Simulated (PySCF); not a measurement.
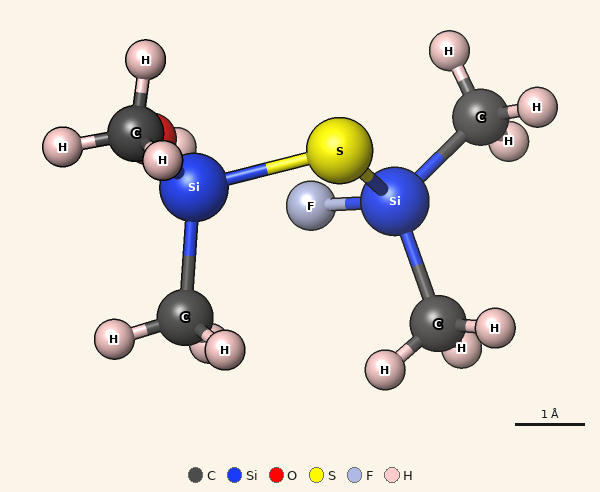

**Figure 1.** The input geometry (ball-and-stick view, seen at a tilt).

**NMR shielding calculation, with input and output: C₄H₁₃FOSSi₂**

- system: C₄H₁₃FOSSi₂
- method: GIAO CAM-B3LYP/6-31G* NMR shielding, non-relativistic, gas phase (PySCF 2.14.0)

The geometry comes from this level: GFN2-xTB. Figures and captions count atoms from 1; the log counts them from 0 in places.

### The program's output
```
coarse grid: 19448 points
cycle   1  E = -1312.4396166764  dE =  7.820e-01  |g| = 9.510e-01  |ddm| = 3.987e+00
cycle   2  E = -1312.4074460516  dE =  3.217e-02  |g| = 1.103e+00  |ddm| = 1.649e+00
cycle   3  E = -1312.6221260079  dE = -2.147e-01  |g| = 1.122e-01  |ddm| = 8.979e-01
cycle   4  E = -1312.6249084871  dE = -2.782e-03  |g| = 2.878e-02  |ddm| = 1.296e-01
cycle   5  E = -1312.6251385791  dE = -2.301e-04  |g| = 3.958e-03  |ddm| = 3.400e-02
cycle   6  E = -1312.6251433170  dE = -4.738e-06  |g| = 1.601e-03  |ddm| = 6.982e-03
final grid: 173080 points
cycle   7  E = -1312.5245254732  dE = -1.925e-05  |g| = 5.375e-03  |ddm| = 1.332e-02
cycle   8  E = -1312.5245271053  dE = -1.632e-06  |g| = 4.935e-03  |ddm| = 9.044e-03
cycle   9  E = -1312.5245333830  dE = -6.278e-06  |g| = 1.764e-04  |ddm| = 4.101e-03
cycle  10  E = -1312.5245333907  dE = -7.733e-09  |g| = 1.263e-04  |ddm| = 3.640e-04
cycle  11  E = -1312.5245333941  dE = -3.342e-09  |g| = 3.114e-05  |ddm| = 1.471e-04
cycle  12  E = -1312.5245333943  dE = -2.087e-10  |g| = 7.246e-06  |ddm| = 3.726e-05
```

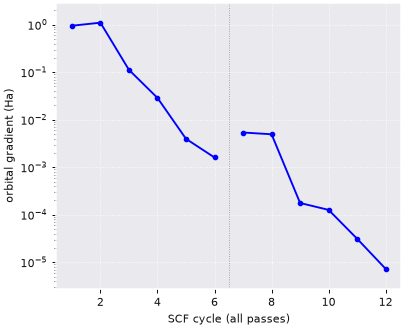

**Figure 2.** Convergence of the self-consistent field: orbital gradient against the SCF cycle. The dotted line marks the change from a coarse to the final integration grid. The first 6 cycles use a coarse grid, the final grid takes over at cycle 7, and the field converges after 12 cycles in all.

```
converged SCF energy = -1312.5245333943

GIAO shielding tensors (ppm)
atom      isotropic    diamagn.    paramagn.     s11        s22        s33       span
  0 C      187.709     254.293     -66.584    178.032    185.385    199.710     21.679
  1 Si     391.844     881.188    -489.343    366.814    399.108    409.611     42.797
  2 C      191.931     250.553     -58.621    184.315    188.118    203.360     19.045
  3 O      274.338     394.787    -120.449    250.668    276.926    295.419     44.751
  4 S      700.079    1064.269    -364.189    614.333    698.213    787.691    173.358
  5 Si     360.889     881.439    -520.551    351.619    359.300    371.747     20.127
  6 C      188.348     252.869     -64.521    180.112    183.912    201.020     20.907
  7 C      189.757     250.759     -61.001    181.684    184.640    202.949     21.265
  8 F      348.266     475.094    -126.828    316.715    351.200    376.882     60.167
  9 H       32.034      34.439      -2.405     27.661     31.954     36.486      8.826
 10 H       32.287      33.082      -0.795     28.773     30.645     37.444      8.672
 11 H       32.195      30.626       1.570     27.668     29.483     39.435     11.767
 12 H       31.913      30.180       1.734     27.118     30.336     38.286     11.167
 13 H       32.424      30.570       1.854     28.039     30.670     38.562     10.523
 14 H       32.227      28.897       3.330     27.730     29.516     39.435     11.705
 15 H       29.903      31.952      -2.049     20.760     28.120     40.829     20.070
 16 H       32.103      30.211       1.892     27.938     29.236     39.134     11.196
 17 H       31.954      33.716      -1.762     26.748     31.829     37.284     10.536
 18 H       32.280      31.118       1.162     28.710     29.655     38.475      9.765
 19 H       31.860      30.677       1.184     27.181     30.631     37.768     10.587
 20 H       32.260      29.897       2.363     28.105     30.187     38.487     10.382
 21 H       32.168      28.977       3.191     27.660     29.641     39.203     11.543
```

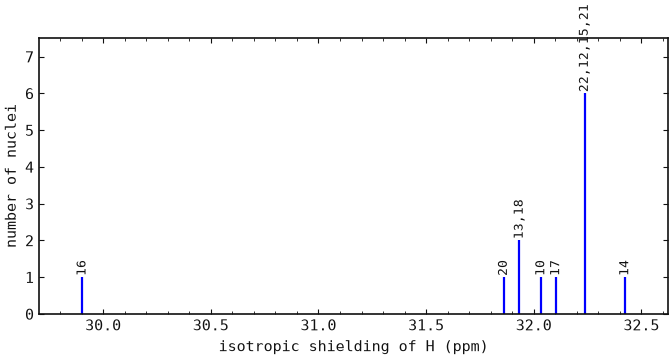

**Figure 3.** Isotropic shieldings of the hydrogen nuclei in this fixed geometry, labelled by atom number; shielding grows to the right, so chemical shift grows to the left. The least shielded is H16 (29.9 ppm), the most shielded H14 (32.4 ppm).

This output came from the following input.

### The input
```
{"job": {"xc": "CAM-B3LYP", "basis": "6-31G*", "kind": "nmr", "pop": false}, "charge": 0, "multiplicity": 1}
C     -1.932424    -1.361806    -0.096644
Si    -1.638928     0.496387    -0.375542
C     -3.096161     1.598926     0.097659
O     -1.297187     0.835348    -1.925838
S      0.040945     1.123443     0.891636
Si     1.670621    -0.021508     0.116102
C      1.885878    -1.694619     0.976964
C      3.233986     1.036528     0.058093
F      1.325691    -0.392608    -1.447440
H     -1.135941    -1.951569    -0.542971
H     -1.980582    -1.610708     0.958554
H     -2.866146    -1.674678    -0.553317
H     -2.852312     2.645957    -0.045575
H     -3.372558     1.460587     1.137003
H     -3.958914     1.367875    -0.516938
H     -0.499396     0.513830    -2.343371
H      2.680488    -2.270728     0.512362
H      0.977066    -2.287880     0.934358
H      2.139482    -1.561332     2.023523
H      3.086819     1.917856    -0.559133
H      3.510566     1.374297     1.050871
H      4.068596     0.475789    -0.351204
```

The first line tells a small driver script what to run in PySCF; the rest is the geometry in Å.

Launched with:
```bash
OMP_NUM_THREADS=1 python <driver script> task.json out
```

### Results in brief

```tsv
quantity	value
outcome	converged
total energy	−1312.524533 hartree
HOMO	−8.23 eV
LUMO	2.05 eV
dipole moment	2.08 D
isotropic shielding, C	187.7 to 191.9 ppm
isotropic shielding, Si	360.9 to 391.8 ppm
isotropic shielding, O	274.3 ppm
isotropic shielding, S	700.1 ppm
isotropic shielding, F	348.3 ppm
hardware	1 CPU thread, shared host
wall time	37 s
peak memory	0.98 GiB
```

Hardware used: one thread of Arm Neoverse V2. The machine was shared with other jobs.
